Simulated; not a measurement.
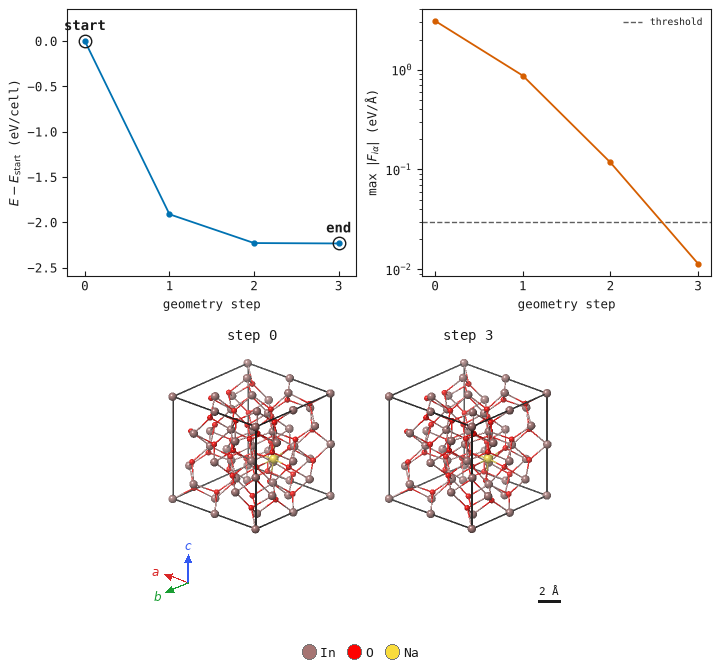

First and last geometry of a relaxation of a defect cell of composition In32O48Na (cell charge −1), with the history of the run. Style: ball-and-stick. Shown: the cell of the calculation (origin shifted), from a free direction.

Method: DFT, PBEsol, PAW, plane waves. Set-up: plane-wave cutoff 420 eV; k-point mesh 1 × 1 × 1; mesh shifted by (0.25, 0.25, 0.25); no spin polarisation; atoms relaxed in a fixed cell; force threshold 0.03 eV/Å; at most 80 steps.

> Read the history and describe the run.

It converged. After 3 geometry steps the energy has fallen by 2.233 eV per cell of the calculation. The largest force component goes from 3.1 to 0.011 eV/Å. The atom that moves furthest is an In atom (0.33 Å along [1 1 1]). By element the largest moves are In 0.33 Å, Na 0.14 Å, O 0.13 Å. The lattice vectors keep their values. Among the contacts that change: In–Na 2.266 → 2.588 Å, In–Na 2.389 → 2.595 Å, In–Na 2.421 → 2.588 Å, Na–O 2.406 → 2.263 Å. Bond angles that change, for instance: O–In–O 179.3° → 165.1°, In–O–In 124.5° → 138.6°, O–In–O 178.0° → 165.1°. Cost: 5.8 s on 1 × NVIDIA GB300 Max-Q with 8 threads of Arm Neoverse-V2, peak memory 2.1 GiB.

Limits of the set-up: the cell is charged, on a uniform background, and energies carry no finite-size correction.
